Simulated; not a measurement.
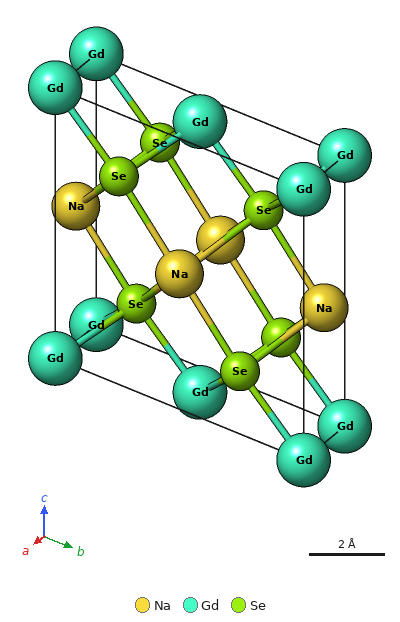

**Figure 1.** The structure as given in the input (ball-and-stick view of the reduced cell, seen slightly off an axis). Near neighbours in the crystal (not all of them lie inside the picture): Na has 6 Se at 3.07 Å; Gd has 6 Se at 2.91 Å; Se has 3 Gd at 2.91 Å and 3 Na at 3.07 Å.

# Single-point calculation, with input and output: NaGdSe2 (part 1 of 2)

- system: NaGdSe2 (8 atoms in the cell)
- method: DFT PBE+U, scalar-relativistic, plane waves, PAW, Ueff = 6 eV on Gd f, spin-polarised

The structure was built on a prototype by a generator; it need not be a known phase. It belongs to a series of runs on one base structure; here: coarse mesh, to find the state of the open shells. Figures and captions count atoms from 1; the log counts them from 0 in places.

### Input
```yaml
crystal:
  lattice:
    - [2.0966372891, 1.2104941032, 7.0064834933]
    - [-2.0966372891, -1.2104941033, 14.0129669866]
    - [0.0, -4.841976413, 14.0129669866]
  atoms:
    - { symbol: Na, position: [0.5, 0.5, 0.0] }
    - { symbol: Gd, position: [0.0, 0.0, 0.0], spin: 7.0 }
    - { symbol: Se, position: [0.2561390924, 0.2561390924, 0.0] }
    - { symbol: Se, position: [0.7438609076, 0.7438609076, 0.0] }
    - { symbol: Na, position: [0.5, 0.5, 0.5] }
    - { symbol: Gd, position: [0.0, 0.0, 0.5], spin: -7.0 }
    - { symbol: Se, position: [0.2561390924, 0.2561390924, 0.5] }
    - { symbol: Se, position: [0.7438609076, 0.7438609076, 0.5] }
basis:
  ecutwfc: 420
  ecutrho_ratio: 4
kpoints:
  mp_grid: { grid: [4, 4, 4] }
hamiltonian:
  xc: pbe
  hubbard: { sites: [{ species: Gd, l: f, u_eff: 6.0 }] }
scf:
  occupations: { method: gaussian, width: 0.05 }
output:
  forces: true
  stress: true
  eigenvalues: true
  populations: true
  hubbard: { sites: [{ species: Gd, l: f }] }
magnetization:
  spin_polarized: true
```

Command:
```bash
dft run input.yaml --threads 2 --pin off --max-ram 2662MiB --backend cpu --events-out ev --progress --plain --runs-dir out
```

### The program's output
```
basis.fft_grid_basis auto: the FFT boxes are laid along the combinations [[1, 0, 0], [0, 1, -1], [-2, 1, 0]] of the cell's own vectors, 7.413, 4.193 and 7.263 Å long. The dense box has 50×30×50 points. Along the cell's own vectors, as sized, it would have 50×96×100, 6.40 times as many. basis.fft_grid_basis: typed keeps the cell's own vectors: state it where this run's energies or levels are differenced outside the engine with another run's, or held beside a run that keeps those vectors.
Na: projections on atomic orbitals take those of the free atom [He] 2s2 2p6 3s1, of charge +0.00 (hamiltonian.pseudopotentials.projection_atoms); the dataset's partial waves leave at most 1.8e-8 of an orbital's norm unspanned inside its sphere
Gd: projections on atomic orbitals take those of the free atom [Kr 4d10] 4f7 5s2 5p6 5d1 6s2, of charge +0.00 (hamiltonian.pseudopotentials.projection_atoms); the dataset's partial waves leave at most 2.5e-4 of an orbital's norm unspanned inside its sphere
Se: projections on atomic orbitals take those of the free atom [Ar] 3d10 4s2 4p4, of charge +0.00 (hamiltonian.pseudopotentials.projection_atoms); the dataset's partial waves leave at most 2.3e-6 of an orbital's norm unspanned inside its sphere
Engine: dft, aarch64-unknown-linux-gnu
Pseudopotentials: kind: paw
Pseudopotential: Na, paw, valence charge 9, recommended cutoff 420 eV (normal), Na.paw
Pseudopotential: Gd, paw, valence charge 18, recommended cutoff 420 eV (normal), Gd.paw
Pseudopotential: Se, paw, valence charge 16, recommended cutoff 420 eV (normal), Se.paw
Functional definition: PBE
  parameter kappa = 0.804
  parameter beta = 0.06672455060314922
  exchange = pbe_x(kappa = kappa, mu = beta*pi^2/3)
  correlation = pbe_c(beta = beta)
Crystal: 8 atoms, lattice volume = 213.387 Å³
Basis set: ecut = 420 eV, 4147 PW (Γ), FFT grids on a1, a2−a3, −2a1+a2, exchange–correlation on 100×60×100 points (8 copies of the dense FFT grid, shifted against one another)
Bands: 80, of which v1, the nominal top of the filled ones, is band 59 counted from 1 (58 counted from 0)
Symmetry: 4 space group operations
Space group: P2/m (ITA 10), of the structure as read, at distance tolerance 6.0e-5 Å
Magnetic group: BNS 10.49 (UNI 56), of the structure as read, at distance tolerance 6.0e-5 Å
k-points: 30 of 64
Non-local potential: Na, projectors of the file, l = 0: 3, l = 1: 2, l = 2: 1
Non-local potential: Gd, projectors of the file, l = 0: 3, l = 1: 2, l = 2: 2, l = 3: 3
Non-local potential: Se, projectors of the file, l = 0: 2, l = 1: 2, l = 2: 3, l = 3: 1
PAW form: soft (Blöchl's): semilocal exchange-correlation on the pseudo side does not see the compensation charge
PAW one-centre angular grid: Na, 110 points (default); XC on 64 Gauss nodes
PAW one-centre angular grid: Gd, 590 points (default); XC on 64 Gauss nodes
PAW one-centre angular grid: Se, 590 points (default); XC on 64 Gauss nodes
Initial density: superposition of atomic densities (chi_scale 0.1, normalization cell, long waves kept (reshape's long-wave potential 0.02 eV rms))
Starting moments: Σ|m| = 14 μB on 2 of 8 sites
Starting magnetic order: antiferromagnet; a translation exchanges its spin sublattices: spin-degenerate at every k-point
Initial wavefunctions: pseudopotential atomic-orbital guess
Functional: x = pbe(κ = 0.804, μ = 0.2195149727645171), c = pbe(β = 0.06672455060314922)
SCF iter   1: F=—  HF=-43530.415069 eV  |F-HF|=—  |Δ(HF+E_count)|=         —  Δρ=3.54e-2 (↑3.54e-2 ↓3.54e-2)  dr2=1.91e1  dr2_m=3.32e-1  M=0.000 μB ∫|m|=14.023 μB  β_m=0.30  ethr=3.10e-3  ⟨swp⟩=5.9  Hψ=9623  notcnv=0  defer=27
Mixer restart at iter 1: flushing history
preconditioner: auto → Resta (q_TF=auto, 2.472 Å⁻¹)  ε∞=4.9  [insulator: Δε(μ)=0.503 eV  Ē_g=8.767 eV  σ=0.050 eV  W_gap=1.00  n_scr=56 (ndim 8)  ℏωp=17.2 eV  f_vac=0.004  D(μ)=0.00/eV (n_scr^D=0)  ε∞_Penn≈4.9]
spin=Collinear: Resta preconditioning applied to the charge; magnetization (m = ρ↑ − ρ↓) channel mixes plain (no charge-response kernel on spin).
SCF iter   2: F=—  HF=-43526.680804 eV  |F-HF|=—  |Δ(HF+E_count)|=    3.73e0  Δρ=2.12e-2 (↑2.12e-2 ↓2.12e-2)  dr2=3.67e0  dr2_m=2.96e-1  M=0.000 μB ∫|m|=14.077 μB  β_m=0.41  ethr=3.10e-3  ⟨swp⟩=3.2  Hψ=4066  notcnv=0  defer=412
SCF iter   3: F=—  HF=-43526.098110 eV  |F-HF|=—  |Δ(HF+E_count)|=   5.83e-1  Δρ=1.21e-2 (↑1.21e-2 ↓1.21e-2)  dr2=4.22e-1  dr2_m=1.61e-1  M=0.000 μB ∫|m|=14.188 μB  β_m=0.62  ethr=3.10e-3  ⟨swp⟩=3.1  Hψ=3312  notcnv=0  defer=412
SCF iter   4: F=—  HF=-43526.781740 eV  |F-HF|=—  |Δ(HF+E_count)|=   6.84e-1  Δρ=4.11e-3 (↑4.11e-3 ↓4.11e-3)  dr2=1.13e-1  dr2_m=1.07e-2  M=0.000 μB ∫|m|=14.304 μB  β_m=0.75  ethr=3.57e-4  ⟨swp⟩=3.5  Hψ=4153  notcnv=0  defer=479
SCF iter   5: F=—  HF=-43526.866469 eV  |F-HF|=—  |Δ(HF+E_count)|=   8.47e-2  Δρ=9.05e-4 (↑9.05e-4 ↓9.05e-4)  dr2=9.65e-3  dr2_m=2.22e-4  M=0.000 μB ∫|m|=14.340 μB  β_m=0.73  ethr=9.55e-5  ⟨swp⟩=2.9  Hψ=3748  notcnv=0  defer=479
SCF iter   6: F=—  HF=-43526.864969 eV  |F-HF|=—  |Δ(HF+E_count)|=   1.50e-3  Δρ=3.36e-4 (↑3.36e-4 ↓3.36e-4)  dr2=1.18e-3  dr2_m=4.13e-6  M=0.000 μB ∫|m|=14.348 μB  β_m=0.76  ethr=8.18e-6  ⟨swp⟩=2.2  Hψ=4626  notcnv=0  defer=467
SCF iter   7: F=—  HF=-43526.865269 eV  |F-HF|=—  |Δ(HF+E_count)|=   3.00e-4  Δρ=1.30e-4 (↑1.30e-4 ↓1.30e-4)  dr2=1.82e-4  dr2_m=1.26e-7  M=0.000 μB ∫|m|=14.350 μB  β_m=0.88  ethr=1.00e-6  ⟨swp⟩=2.0  Hψ=4218  notcnv=0  defer=467
SCF iter   8: F=—  HF=-43526.865451 eV  |F-HF|=—  |Δ(HF+E_count)|=   1.82e-4  Δρ=3.59e-5 (↑3.59e-5 ↓3.59e-5)  dr2=1.39e-5  dr2_m=4.01e-7  M=0.000 μB ∫|m|=14.350 μB  β_m=0.94  ethr=1.54e-7  ⟨swp⟩=2.0  Hψ=3580  notcnv=0  defer=467
SCF iter   9: F=—  HF=-43526.865464 eV  |F-HF|=—  |Δ(HF+E_count)|=   1.35e-5  Δρ=1.46e-5 (↑1.46e-5 ↓1.46e-5)  dr2=1.80e-6  dr2_m=3.72e-9  M=0.000 μB ∫|m|=14.350 μB  β_m=0.95  ethr=1.18e-8  ⟨swp⟩=2.1  Hψ=4172  notcnv=0  defer=467
SCF iter  10: F=—  HF=-43526.865466 eV  |F-HF|=—  |Δ(HF+E_count)|=   1.33e-6  Δρ=7.93e-6 (↑7.93e-6 ↓7.93e-6)  dr2=3.34e-7  dr2_m=5.62e-8  M=0.000 μB ∫|m|=14.350 μB  β_m=0.78  ethr=1.53e-9  ⟨swp⟩=2.0  Hψ=4170  notcnv=0  defer=467
SCF iter  11: F=—  HF=-43526.865466 eV  |F-HF|=—  |Δ(HF+E_count)|=   8.61e-9  Δρ=2.52e-6 (↑2.52e-6 ↓2.52e-6)  dr2=5.31e-8  dr2_m=1.40e-9  M=0.000 μB ∫|m|=14.350 μB  β_m=0.73  ethr=2.83e-10  ⟨swp⟩=2.1  Hψ=4170  notcnv=0  defer=467
SCF iter  12: F=-43526.865466 eV  HF=-43526.865466 eV  |F-HF|=9.36e-9  |Δ(HF+E_count)|=   2.13e-8  Δρ=9.16e-7 (↑9.16e-7 ↓9.16e-7)  dr2=1.15e-8  dr2_m=6.52e-11  M=0.000 μB ∫|m|=14.350 μB  ethr=4.50e-11  ⟨swp⟩=10.6  Hψ=13608  notcnv=0
SCF 1 converged in 12 iterations: F = -43526.865466 eV  dr2 = 1.15e-8
  greatest PAW one-centre occupation: 1.000 electrons in one spin orbital (limit 2), on the Se atom at site 7 (counted from 0), in its partial waves of l = 2
```

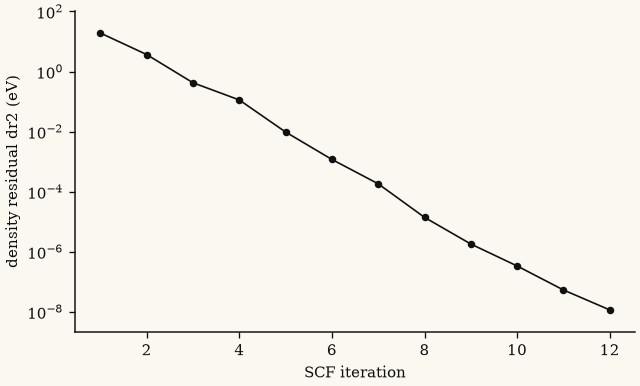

**Figure 2.** Convergence of the self-consistent field: density residual dr2 against the SCF iteration. The residual falls at every step.

```
SCF converged after 12 iterations
Magnetization: 0.0000 μB (59.0000 up, 59.0000 down)
Absolute magnetization: 14.3486 μB (∫|ρ↑−ρ↓|, with the PAW one-centre terms)
Spin contamination: 7.0247 ħ² per cell (⟨S²⟩ above its minimum at these occupations)
Per-site moments (μB) at R_I (Å): [(-0.0027167062077770657, 1.264571246814646), (7.01143008397566, 1.2022058589275435), (0.012418807933862746, 1.2022058589275435), (0.01241880793386193, 1.2022058589275437), (0.002716706207776536, 1.2645712468146462), (-7.01143008397566, 1.2022058589275435), (-0.012418807933862854, 1.2022058589275435), (-0.01241880793386264, 1.202205858927544)]
Free energy (F): -43526.865466 eV
Harris-Foulkes:  -43526.865466 eV  (|F-HF|=9.36e-9)
Internal energy: -43526.865466 eV  (E = F + TS)
E sigma→0 (E₀):  -43526.865466 eV
Fermi energy:    8.086716 eV
--- Per-component energies (eV) ---
  E_band       = -2126.745729
  E_kinetic    = 1526.744451
  E_local      = -17428.375556  (includes V_loc(G=0)·N_el)
  E_nonlocal   = -1584.686645
  E_hartree    = 7905.314115
  E_xc         = -967.236997
  E_vxc        = -1006.295805  (∫ρ·V_xc dr)
  E_hubbard    = 0.214202  (on-site DFT+U / exact-exchange correction)
  E_vhub       = -41.761372  (the Hubbard potential's part of the band-sum identity)
  E_paw        = -21064.895526  (= ΣΔE_a)
  E_vpaw       = 597.003305  (= ΣTr[D̂ρ^β])
  E_aug_tail   = -0.002432  (compensation charges beyond the density's cutoff)
  E_ewald      = -11913.941078
  E_smearing   = -0.000000  (= −TS)
  E_closure    = 0.000000  (closes the sum)
  Σ components = -43526.865466   (vs F -43526.865466, Δ=0.00e0)
--- Forces (eV/Å), atoms counted from 1 ---
  atom   1  Na     0.00000000    -0.00000000     0.00000000
  atom   2  Gd    -0.00000000     0.00000000     0.00000000
  atom   3  Se     0.00395233     0.00228188    -0.00859441
  atom   4  Se    -0.00395233    -0.00228188     0.00859441
  atom   5  Na    -0.00000000     0.00000000    -0.00000000
  atom   6  Gd     0.00000000    -0.00000000    -0.00000000
  atom   7  Se     0.00395233     0.00228188    -0.00859441
  atom   8  Se    -0.00395233    -0.00228188     0.00859441
  max |Σ_I F_I| component: 1.73e-18 eV/Å
--- Stress (GPa, compression-positive) ---
        0.033563      -0.059611      -0.021152
       -0.059611       0.102396      -0.012212
       -0.021152      -0.012212       0.008253
  P = ⅓ Tr σ = 0.0481 GPa (0.481 kbar)
--- Band table (eV; the first three rows and the last of 60) ---
  k-point 0 ↑: bands = ["-43.8035", "-43.8026", "-38.7651", "-38.7649", "-38.7648", "-38.7642", "-38.7641", "-38.7640", "-38.7611", "-38.7610", "-38.7600", "-38.7600", "-38.7595", "-38.7594", "-38.7590", "-38.7589", "-38.7581", "-38.7581", "-38.7569", "-38.7569", "-38.7557", "-38.7556", "-37.5624", "-34.4662", "-15.7285", "-15.7208", "-15.7202", "-15.7187", "-15.7185", "-15.7174", "-14.9402", "-14.9217", "-14.8550", "-12.7188", "-12.6867", "-12.5993", "-4.6560", "-4.1307", "-3.9208", "-3.8829", "-0.2542", "-0.2522", "-0.2519", "-0.2426", "-0.2378", "-0.2299", "-0.2254", "3.8134", "3.8881", "4.8954", "5.5743", "5.5817", "5.7468", "5.8778", "6.2939", "6.3621", "7.0218", "7.1656", "7.1674", "9.0057", "10.1439", "10.2180", "10.2691", "10.5310", "10.9471", "11.0073", "11.0132", "11.0519", "11.0580", "11.0730", "11.1262", "11.7488", "11.9073", "11.9542", "12.0797", "12.1553", "12.4885", "12.5155", "13.4126", "14.0726"]
```

The PBE+U single point behind this (8 atoms in its input) took 40 s on 2 threads of Arm Neoverse V2, with a peak memory of 1.2 GiB. The host was shared with other jobs. The program was a development build.
